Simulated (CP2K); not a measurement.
**P2H4 (diphosphine) at Pade/SZV-MOLOPT-SR-GTH (core potential)**

Aim: the energy change on altering one bond length of P2H4 (diphosphine) at Pade/SZV-MOLOPT-SR-GTH (core potential), from 2 runs. 

Program for the calculation: CP2K 2026.2.

2 further runs of the same task are left out: 2 set aside as unsound or not needed.

## 1. Starting point

The species is P2H4 (6 atoms), meant as a singlet with charge 0. SMILES: `PP`. Geometry: relaxed at PBE0-D4/def2-TZVP. This is one conformer, not always the lowest.

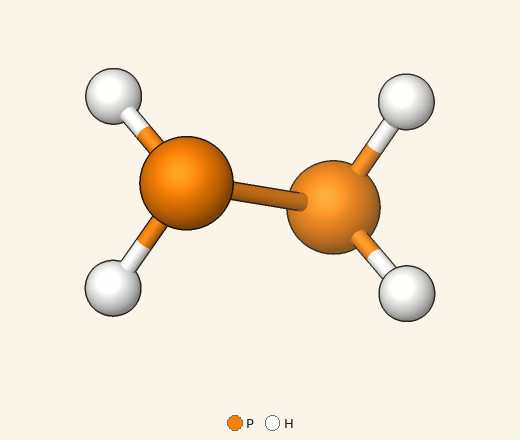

The structure, seen from a chosen angle (phosphorus orange, hydrogen white).

## 2. The energy at Pade/SZV-MOLOPT-SR-GTH (core potential)

File molecule.xyz:

```xyz
6

P      0.365100    -1.048800    -0.082300
P     -0.365200     1.049100     0.078100
H     -0.497000    -1.521600     0.945000
H     -0.572100    -1.392900    -1.094900
H      0.502800     1.524600    -0.942900
H      0.566400     1.389600     1.097000
```

File qs.inp:

```
&GLOBAL
 PROJECT qs
 RUN_TYPE ENERGY
 PRINT_LEVEL MEDIUM
&END GLOBAL
&FORCE_EVAL
 METHOD QS
 &DFT
  BASIS_SET_FILE_NAME BASIS_MOLOPT
  POTENTIAL_FILE_NAME GTH_POTENTIALS
  ! Quickstep
  &QS
   METHOD GPW
   EPS_DEFAULT 1.0E-10
  &END QS
  &MGRID
   CUTOFF 400
   REL_CUTOFF 50
   NGRIDS 4
  &END MGRID
  &POISSON
   PERIODIC NONE
   POISSON_SOLVER MULTIPOLE
  &END POISSON
  &SCF
   SCF_GUESS ATOMIC
   EPS_SCF 1.0E-06
   MAX_SCF 30
   &OT
    MINIMIZER DIIS
    PRECONDITIONER FULL_ALL
   &END OT
   &OUTER_SCF
    EPS_SCF 1.0E-06
    MAX_SCF 5
   &END OUTER_SCF
  &END SCF
  &XC
   &XC_FUNCTIONAL PADE
   &END XC_FUNCTIONAL
  &END XC
  &PRINT
   &MOMENTS
    PERIODIC F
    REFERENCE COM
    MAX_MOMENT 1
   &END MOMENTS
   &MO_CUBES
    NLUMO 1
    NHOMO -1
    WRITE_CUBE F
   &END MO_CUBES
   &HIRSHFELD OFF
   &END HIRSHFELD
  &END PRINT
 &END DFT
 ! atoms, cell and kinds
 &SUBSYS
  ! box in angstrom
  &CELL
   ABC 8.1 10 9.2
   PERIODIC NONE
  &END CELL
  &TOPOLOGY
   COORD_FILE_NAME molecule.xyz
   COORD_FILE_FORMAT XYZ
   &CENTER_COORDINATES
   &END CENTER_COORDINATES
  &END TOPOLOGY
  &KIND P
   BASIS_SET SZV-MOLOPT-SR-GTH-q5
   POTENTIAL GTH-PADE-q5
  &END KIND
  &KIND H
   BASIS_SET SZV-MOLOPT-SR-GTH-q1
   POTENTIAL GTH-PADE-q1
  &END KIND
 &END SUBSYS
&END FORCE_EVAL
```

Started as:

```
$ OMP_NUM_THREADS=1 cp2k.psmp qs.inp > qs.out
```

What it wrote:

```text
CP2K| version string:                                       CP2K version 2026.2
[...]
 GLOBAL| Method name                                                        CP2K
[...]
 GLOBAL| Run type                                                         ENERGY
[...]
 DFT| Spin restricted Kohn-Sham (RKS) calculation                            RKS
 DFT| Multiplicity                                                             1
[...]
 DFT| Charge                                                                   0
[...]
 FUNCTIONAL| PADE:
 QS| Method:                                                                 GPW
[...]
 QS| Density cutoff [a.u.]:                                                200.0
[...]
 QS| Relative density cutoff [a.u.]:                                        25.0
[...]
                             - Atoms:                                          6
[...]
                             - Spherical basis functions:                     12
[...]
 Number of electrons:                                                         14
[...]
     1 OT DIIS     0.15E+00    0.3     0.49020059       -14.1309839485 -1.41E+01
[...]
    22 OT DIIS     0.15E+00    0.3     0.00000089       -15.3619329767 -4.41E-12
  *** SCF run converged in    22 steps ***
[...]
  Overlap energy of the core charge distribution:               0.00000010863428
  Self energy of the core charge distribution:                -38.44361580918433
  Core Hamiltonian energy:                                      9.25595397666558
  Hartree energy:                                              18.46359233579463
  Exchange-correlation energy:                                 -4.63786358856341
  Total energy:                                               -15.36193297665324
[...]
                     Mulliken Population Analysis
 #  Atom  Element  Kind  Atomic population                           Net charge
       1     P        1          5.233253                             -0.233253
       2     P        1          5.233249                             -0.233249
       3     H        2          0.883416                              0.116584
       4     H        2          0.883329                              0.116671
       5     H        2          0.883365                              0.116635
       6     H        2          0.883388                              0.116612
 # Total charge                             14.000000                  0.000000
[...]
  Dipole moment [Debye]
    X=  0.3572310E-03 Y= -0.7185205E-03 Z=  0.1060803E-01  Total=      0.0106383
[...]
 HOMO - LUMO gap [eV] :    5.146217
 ENERGY| Total FORCE_EVAL ( QS ) energy [hartree]            -15.361932976653240
[...]
```

Run time: 7.8 s. Hardware: 1 thread of Arm Neoverse V1, shared host; peak memory 0.6 GiB.

## 3. The distorted shape, same level

File mol.inp:

```
&GLOBAL
   PROJECT mol
   RUN_TYPE ENERGY
   PRINT_LEVEL MEDIUM
&END

&FORCE_EVAL
   METHOD QUICKSTEP
   &DFT
      BASIS_SET_FILE_NAME BASIS_MOLOPT
      POTENTIAL_FILE_NAME GTH_POTENTIALS
      &QS
         METHOD GPW
         EPS_DEFAULT 1.0E-10
      &END
      &MGRID
         CUTOFF 400
         REL_CUTOFF 50
         NGRIDS 4
      &END
      &POISSON
         PERIODIC NONE
         POISSON_SOLVER MULTIPOLE
      &END
      &SCF
         SCF_GUESS ATOMIC
         EPS_SCF 1.0E-06
         MAX_SCF 100
         ADDED_MOS 5
         &DIAGONALIZATION
            ALGORITHM STANDARD
         &END
         &MIXING
            METHOD DIRECT_P_MIXING
            ALPHA 0.4
         &END
      &END
      &XC
         &XC_FUNCTIONAL PADE
         &END
      &END
      &PRINT
         &MOMENTS
            PERIODIC F
            REFERENCE COM
            MAX_MOMENT 1
         &END
         &MO ON
            ENERGIES T
            OCCUPATION_NUMBERS T
            NDIGITS 6
            &EACH
               QS_SCF 0
            &END
            ADD_LAST NUMERIC
         &END
         &HIRSHFELD OFF
         &END
      &END
   &END
   &SUBSYS
      &CELL
         ABC 8.3 10 9.3
         PERIODIC NONE
      &END
      &COORD
         P      0.505674    -0.997187     0.069583
         P     -0.224626     1.100713     0.229983
         H     -0.356426    -1.469987     1.096883
         H     -0.572100    -1.392900    -1.094900
         H      0.643374     1.576213    -0.791017
         H      0.706974     1.441213     1.248883
      &END
      &TOPOLOGY
         &CENTER_COORDINATES
         &END
      &END
      &KIND P
         BASIS_SET SZV-MOLOPT-SR-GTH-q5
         POTENTIAL GTH-PADE-q5
      &END
      &KIND H
         BASIS_SET SZV-MOLOPT-SR-GTH-q1
         POTENTIAL GTH-PADE-q1
      &END
   &END
&END
```

Started as:

```
$ OMP_NUM_THREADS=1 cp2k.psmp -i mol.inp -o mol.out
```

What it wrote:

```text
CP2K| version string:                                       CP2K version 2026.2
[...]
 GLOBAL| Method name                                                        CP2K
[...]
 GLOBAL| Run type                                                         ENERGY
[...]
 DFT| Spin restricted Kohn-Sham (RKS) calculation                            RKS
 DFT| Multiplicity                                                             1
[...]
 DFT| Charge                                                                   0
[...]
 FUNCTIONAL| PADE:
 QS| Method:                                                                 GPW
[...]
 QS| Density cutoff [a.u.]:                                                200.0
[...]
 QS| Relative density cutoff [a.u.]:                                        25.0
[...]
                             - Atoms:                                          6
[...]
                             - Spherical basis functions:                     12
[...]
 Number of electrons:                                                         14
[...]
     1 P_Mix/Diag. 0.40E+00    0.2     0.68571700       -14.8324374447 -1.48E+01
[...]
    11 DIIS/Diag.  0.49E-06    0.3     0.00000080       -15.3517376118 -1.03E-11
  *** SCF run converged in    11 steps ***
[...]
  Overlap energy of the core charge distribution:               0.00000008161493
  Self energy of the core charge distribution:                -38.44361580918433
  Core Hamiltonian energy:                                      9.21544169959721
  Hartree energy:                                              18.48783220439642
  Exchange-correlation energy:                                 -4.61139578827351
  Total energy:                                               -15.35173761184928
[...]
                     Mulliken Population Analysis
 #  Atom  Element  Kind  Atomic population                           Net charge
       1     P        1          5.235985                             -0.235985
       2     P        1          5.238785                             -0.238785
       3     H        2          0.887721                              0.112279
       4     H        2          0.867999                              0.132001
       5     H        2          0.884316                              0.115684
       6     H        2          0.885194                              0.114806
 # Total charge                             14.000000                 -0.000000
[...]
  Dipole moment [Debye]
    X=  0.7840070E-02 Y= -0.8434582E-01 Z= -0.5088892E-02  Total=      0.0848621
 ENERGY| Total FORCE_EVAL ( QS ) energy [hartree]            -15.351737611849281
[...]
```

Run time: 4.2 s. Hardware: 1 thread of Arm Neoverse V1, shared host; peak memory 0.61 GiB.

## 4. Summary of results

Level: Pade/SZV-MOLOPT-SR-GTH (core potential).

```
                                                         quantity         value
                                        first shape: total energy  -15.36193 Eh
                                       first shape: dipole moment        0.01 D
                                         first shape: HOMO energy      -4.63 eV
                                         first shape: LUMO energy       0.52 eV
                                       first shape: HOMO–LUMO gap       5.15 eV
                                    distorted shape: total energy  -15.35174 Eh
                                   distorted shape: dipole moment        0.08 D
                                     distorted shape: HOMO energy      -4.59 eV
                                     distorted shape: LUMO energy       0.64 eV
                                   distorted shape: HOMO–LUMO gap       5.23 eV
energy change with the P1–H4 bond stretched from 1.422 to 1.635 Å      0.277 eV
```

What this shows: With the P1–H4 bond stretched from 1.422 to 1.635 Å the energy rises by 0.28 eV (6.4 kcal/mol). The first shape isn't relaxed at this level, so the change isn't measured from a minimum. The minimal basis adds a large error of its own.
